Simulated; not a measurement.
# Current across vacuum gaps: Li(110) / 3.5 Å vacuum / Li(110) and others, part 2 of 2

Aim: how fast does the conductance fall with the vacuum gap, starting from Li(110) / 3.5 Å vacuum / Li(110)?

unnamed code; plane-wave DFT, r2SCAN, PAW files; density and current solved under bias between two reservoirs (Landauer), atoms on ideal sites.

So far, I/V at the lowest positive bias, per cell (G₀): step 2 (gap of 3.5 Å) 0.639; step 3 (another cell, gap 4.5 A, plane to plane) 0.349.

## Step 4: The sweep at 5.5 Å, gap 5.5 A, plane to plane

The electrodes are moved to 5.5 Å; the physical settings stay.

The cell differs from the one that the last finished run ended in (c 63.175 → 64.175 Å).

File input.yaml:

```yaml
crystal:
  lattice:
    - [1.755, -2.481944802, 0.0]
    - [1.755, 2.481944802, 0.0]
    - [0.0, 0.0, 64.1750064354]
  atoms:
    - { symbol: Li, position: [0.0, 0.0, 0.1090767323] }
    - { symbol: Li, position: [0.5, 0.5, 0.147751365] }
    - { symbol: Li, position: [0.0, 0.0, 0.1864259977] }
    - { symbol: Li, position: [0.5, 0.5, 0.2251006304] }
    - { symbol: Li, position: [0.0, 0.0, 0.2637752631] }
    - { symbol: Li, position: [0.5, 0.5, 0.3024498958] }
    - { symbol: Li, position: [0.0, 0.0, 0.3411245285] }
    - { symbol: Li, position: [0.5, 0.5, 0.3797991612] }
    - { symbol: Li, position: [0.0, 0.0, 0.4184737939] }
    - { symbol: Li, position: [0.5, 0.5, 0.4571484266] }
    - { symbol: Li, position: [0.5, 0.5, 0.5428515734] }
    - { symbol: Li, position: [0.0, 0.0, 0.5815262061] }
    - { symbol: Li, position: [0.5, 0.5, 0.6202008388] }
    - { symbol: Li, position: [0.0, 0.0, 0.6588754715] }
    - { symbol: Li, position: [0.5, 0.5, 0.6975501042] }
    - { symbol: Li, position: [0.0, 0.0, 0.7362247369] }
    - { symbol: Li, position: [0.5, 0.5, 0.7748993696] }
    - { symbol: Li, position: [0.0, 0.0, 0.8135740023] }
    - { symbol: Li, position: [0.5, 0.5, 0.852248635] }
    - { symbol: Li, position: [0.0, 0.0, 0.8909232677] }
kpoints:
  mp_grid: { grid: [7, 7, 1] }
hamiltonian:
  xc: r2scan
scf:
  occupations: { method: fermi_dirac, width: 0.1 }
  max_iter: 80
output:
  current_voltage:
    leads: [[4, 6], [14, 16]]
    bias: [0.25, 0.5, 1.0]
    kmesh: [14, 14]
    de: 0.036
    electrode_ends: [9, 10]
  write_potential: true
  write_density: true
  volumetric_format: npy
```

On the command line:

```
$ dft run input.yaml --threads 8 --pin off --max-ram 14336MiB --backend cpu --events-out ev --progress --plain --runs-dir out
```

Output:

```text
[...]
Crystal: 20 atoms, lattice volume = 559.069 Å³
Basis set: ecut = 500 eV, 14289 PW (Γ), exchange–correlation on 96×96×1920 points (64 copies of the dense FFT grid, shifted against one another)
Bands: 50, of which v1, the nominal top of the filled ones, is band 30 counted from 1 (29 counted from 0)
Symmetry: 8 space group operations
[...]
k-points: 16 of 49
[...]
k-point 15: bands = [... 26 lower, 0.4937, 0.5046, 0.9364, 0.9537, 1.4723, 1.4987, 2.1024, 2.1429, ... 16 higher]
--- Current–voltage curve ---
[...]
electrodes : end at 29.34 and 34.84 Å
  density    : 88 bands, filled at a thermal energy of 1.000e-1 eV; current at 300 K
[...]
+1     9.5697e-6           9.5536e-6            9.5703e-6      1.1605e-10     +0.889           8.70e-3           46.2   9
  At 0 V the conductance is 1.2811e-5 S, 1.4706e14 S/m².
[key lines of the parts left out:]
SCF converged after 7 iterations
Free energy (F): -4101.843894 eV
Fermi energy:    0.027602 eV
```

Run time: 2.3 min. Hardware: 8 threads of AMD EPYC 9R45, shared host; peak memory 3.7 GiB; 15 min of CPU time.

This step gave:

- free energy: -4101.8439 eV
- energy at zero smearing: -4101.6947 eV
- Fermi energy: 0.02760 eV
- conductance at 0 V: 1.47e14 S/m²
- conductance at 0 V per cell: 0.1653 G₀
- current at 0.25 V: 3.19e-6 A
- voltage drop at 0.25 V: 0.2160 V
- current at 0.5 V: 6.12e-6 A
- voltage drop at 0.5 V: 0.4341 V
- current at 1 V: 9.57e-6 A
- voltage drop at 1 V: 0.8886 V
- I/V at the lowest positive bias, per cell: 0.1647 G₀

Cell area 8.712 Å². Table of current through one cell, I by bias:

| bias (V) | current through one cell, I (μA) |
| --- | --- |
| 0.000 | 0 |
| 0.250 | 3.19 |
| 0.500 | 6.12 |
| 1.000 | 9.57 |

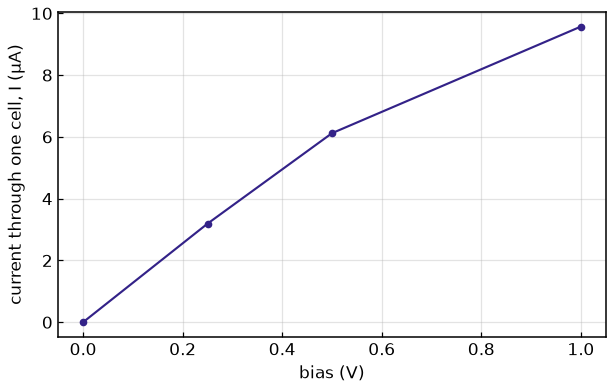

Current through one cell, I against bias.

I/V at 0.25 V is 0.1647 G0 per cell, against 0.3493 at 4.5 Å.

## Step 5: The sweep at 6.5 Å, gap 6.5 A, plane to plane

The gap changes to 6.5 Å.

The cell differs from the one that the last finished run ended in (c 64.175 → 65.175 Å).

input.yaml, the sections that differ from step 4:

```yaml
crystal:
  lattice:
    - [1.755, -2.481944802, 0.0]
    - [1.755, 2.481944802, 0.0]
    - [0.0, 0.0, 65.1750064354]
  atoms:
    - { symbol: Li, position: [0.0, 0.0, 0.1074031348] }
    - { symbol: Li, position: [0.5, 0.5, 0.1454843708] }
    - { symbol: Li, position: [0.0, 0.0, 0.1835656068] }
    - { symbol: Li, position: [0.5, 0.5, 0.2216468428] }
    - { symbol: Li, position: [0.0, 0.0, 0.2597280788] }
    - { symbol: Li, position: [0.5, 0.5, 0.2978093148] }
    - { symbol: Li, position: [0.0, 0.0, 0.3358905508] }
    - { symbol: Li, position: [0.5, 0.5, 0.3739717868] }
    - { symbol: Li, position: [0.0, 0.0, 0.4120530228] }
    - { symbol: Li, position: [0.5, 0.5, 0.4501342589] }
    - { symbol: Li, position: [0.5, 0.5, 0.5498657411] }
    - { symbol: Li, position: [0.0, 0.0, 0.5879469772] }
    - { symbol: Li, position: [0.5, 0.5, 0.6260282132] }
    - { symbol: Li, position: [0.0, 0.0, 0.6641094492] }
    - { symbol: Li, position: [0.5, 0.5, 0.7021906852] }
    - { symbol: Li, position: [0.0, 0.0, 0.7402719212] }
    - { symbol: Li, position: [0.5, 0.5, 0.7783531572] }
    - { symbol: Li, position: [0.0, 0.0, 0.8164343932] }
    - { symbol: Li, position: [0.5, 0.5, 0.8545156292] }
    - { symbol: Li, position: [0.0, 0.0, 0.8925968652] }
# kpoints, hamiltonian, scf, output: as in step 4
```

Output:

```text
[...]
Crystal: 20 atoms, lattice volume = 567.780 Å³
Basis set: ecut = 500 eV, 14499 PW (Γ), exchange–correlation on 96×96×1920 points (64 copies of the dense FFT grid, shifted against one another)
Bands: 50, of which v1, the nominal top of the filled ones, is band 30 counted from 1 (29 counted from 0)
Symmetry: 8 space group operations
[...]
k-points: 16 of 49
[...]
k-point 2: bands = [... 26 lower, -1.9482, -1.9437, -1.5543, -1.5465, -1.0776, -1.0642, -0.5140, -0.4907, ... 16 higher]
  k-point 15: bands = [... 26 lower, 0.4495, 0.4529, 0.8943, 0.8999, 1.4329, 1.4420, 2.0671, 2.0822, ... 16 higher]
--- Current–voltage curve ---
[...]
electrodes : end at 29.34 and 35.84 Å
  density    : 88 bands, filled at a thermal energy of 1.000e-1 eV; current at 300 K
[...]
At 0 V the conductance is 5.0259e-6 S, 5.7692e13 S/m².
[key lines of the parts left out:]
SCF converged after 7 iterations
Free energy (F): -4101.806563 eV
Fermi energy:    -0.018352 eV
```

It took 2.3 min on 8 threads; peak memory 3.8 GiB; 15 min of CPU time.

Numbers from this step:

```
free energy                               : -4101.8066 eV
energy at zero smearing                   : -4101.6564 eV
Fermi energy                              : -0.01835 eV
conductance at 0 V                        : 5.77e13 S/m²
conductance at 0 V per cell               : 0.06487 G₀
current at 0.25 V                         : 1.27e-6 A
voltage drop at 0.25 V                    : 0.2351 V
current at 0.5 V                          : 2.41e-6 A
voltage drop at 0.5 V                     : 0.4690 V
current at 1 V                            : 2.94e-6 A
voltage drop at 1 V                       : 0.9429 V
I/V at the lowest positive bias, per cell : 0.06578 G₀
```

Cell area 8.712 Å². Table of current through one cell, I by bias:

| bias (V) | current through one cell, I (μA) |
| --- | --- |
| 0.000 | 0 |
| 0.250 | 1.27 |
| 0.500 | 2.41 |
| 1.000 | 2.94 |

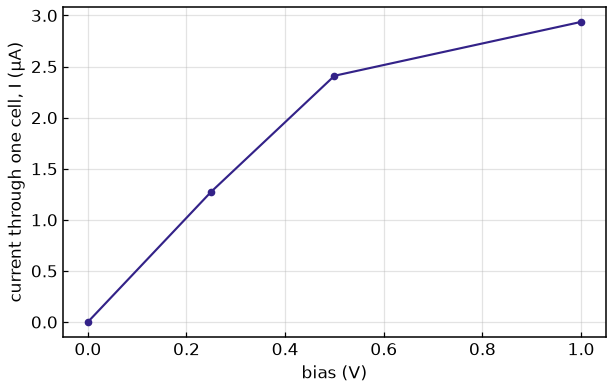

Current through one cell, I, plotted against bias.

I/V at 0.25 V is 0.06578 G0 per cell, against 0.1647 at 5.5 Å.

By hand for the two widest gaps: β = ln(0.165/0.0658) / (6.5 − 5.5) Å = 0.918 Å⁻¹, and ħ²β²/8m = 0.9525 eV Å² × β² = 0.802 eV.

## Step 6: All levels side by side

Times are for 8 threads of AMD EPYC 9R45, shared host. The series side by side:

| no. | gap (A, plane to plane) | I/V at the lowest positive bias, per cell (G₀) | current at 0.25 V (A) | current at 0.5 V (A) | time | memory (GiB) |
| --- | --- | --- | --- | --- | --- | --- |
| 1 | 3.5 | 0.6386 | 1.24e-5 | 2.44e-5 | 2.2 min | 3.8 |
| 2 | 4.5 | 0.3493 | 6.77e-6 | 1.33e-5 | 2.2 min | 3.7 |
| 3 | 5.5 | 0.1647 | 3.19e-6 | 6.12e-6 | 2.3 min | 3.7 |
| 4 | 6.5 | 0.06578 | 1.27e-6 | 2.41e-6 | 2.3 min | 3.8 |

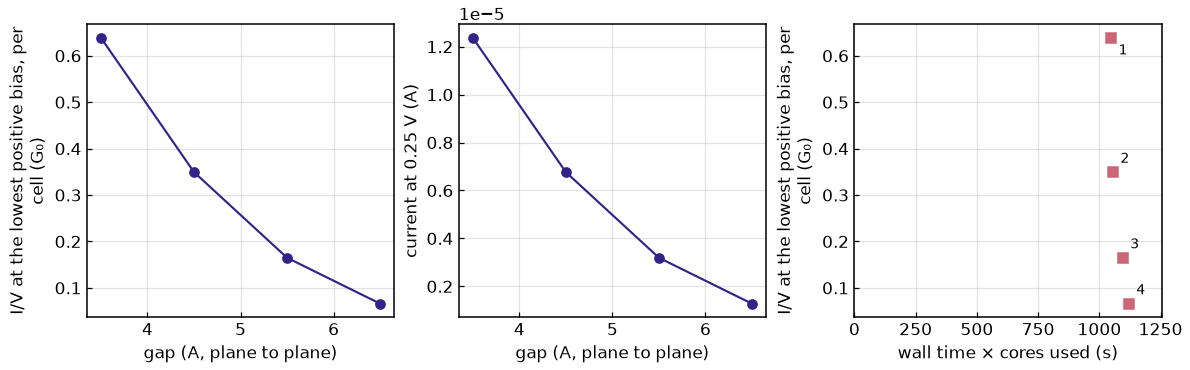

The series as plots; the last panel sets the first result against cost, with the runs numbered as in the table.

The runs together. Transmission per spin at 0 V, zone mean against energy, zero at the Fermi level:

| energy (eV) | 3.5 | 4.5 | 5.5 | 6.5 |
| --- | --- | --- | --- | --- |
| -0.288 | 0.574 | 0.307 | 0.119 | 0.0348 |
| -0.252 | 0.585 | 0.313 | 0.124 | 0.0375 |
| -0.216 | 0.595 | 0.320 | 0.130 | 0.0405 |
| -0.180 | 0.606 | 0.326 | 0.136 | 0.0438 |
| -0.144 | 0.596 | 0.327 | 0.141 | 0.0472 |
| -0.108 | 0.619 | 0.337 | 0.148 | 0.0512 |
| -0.072 | 0.627 | 0.343 | 0.154 | 0.0553 |
| -0.036 | 0.644 | 0.348 | 0.160 | 0.0598 |
| 0.000 | 0.636 | 0.349 | 0.165 | 0.0646 |
| 0.036 | 0.658 | 0.358 | 0.171 | 0.0698 |
| 0.072 | 0.669 | 0.362 | 0.177 | 0.0752 |
| 0.108 | 0.667 | 0.366 | 0.182 | 0.0809 |
| 0.144 | 0.674 | 0.372 | 0.188 | 0.0868 |
| 0.180 | 0.678 | 0.376 | 0.192 | 0.0927 |
| 0.216 | 0.682 | 0.381 | 0.196 | 0.0983 |
| 0.252 | 0.682 | 0.382 | 0.199 | 0.103 |
| 0.288 | 0.678 | 0.381 | 0.200 | 0.106 |

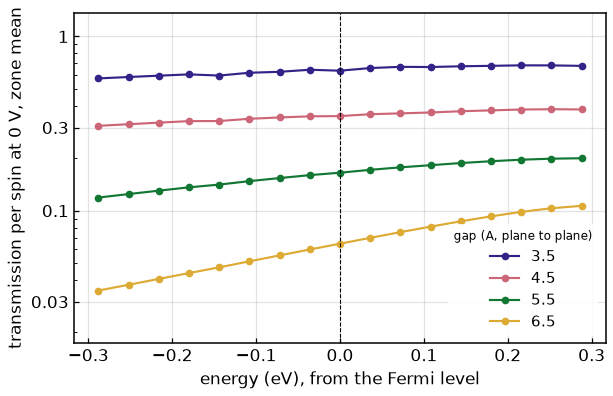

Transmission per spin at 0 V, zone mean, plotted against energy.

## Step 7: Summary of results

```
I/V at 0.25 V, gap 3.5 Å                      : 0.6386 G0 per cell
I/V at 0.25 V, gap 4.5 Å                      : 0.3493 G0 per cell
I/V at 0.25 V, gap 5.5 Å                      : 0.1647 G0 per cell
I/V at 0.25 V, gap 6.5 Å                      : 0.06578 G0 per cell
decay constant β over all gaps                : 0.757 Å⁻¹
decay constant β between the two widest gaps  : 0.918 Å⁻¹
apparent barrier ħ²β²/8m from the widest gaps : 0.802 eV
```

**Reading.** Between the two widest gaps the current (at 0.25 V) falls by a factor of 2.5 per ångström (β = 0.92 Å⁻¹), an apparent barrier of 0.80 eV. The gaps are counted from plane to plane of nuclei. Over all gaps β is 0.76 Å⁻¹, lower, since the current saturates towards contact (0.64 G0 per cell at 3.5 Å). An apparent barrier under the work function is expected while the two surface potentials overlap. At 1 V the share of the bias that falls between the cuts in the two leads rises from 40 % at 3.5 Å to 94.3 % at 6.5 Å. On every other k-point the current at 6.5 Å differs by up to 4.4 % (at 0.5 V), a sign, though no proof, that the mesh serves.

[Logs are printed without paths, hosts, clocks, repeated set-up lines and the standing remarks that a program may print on its own settings, such as how far it seeks lower states.]

[Hosts, paths, dates, database ids (printed as entryN), source tags and the programs' standing remarks are cut or masked in the printed files.]
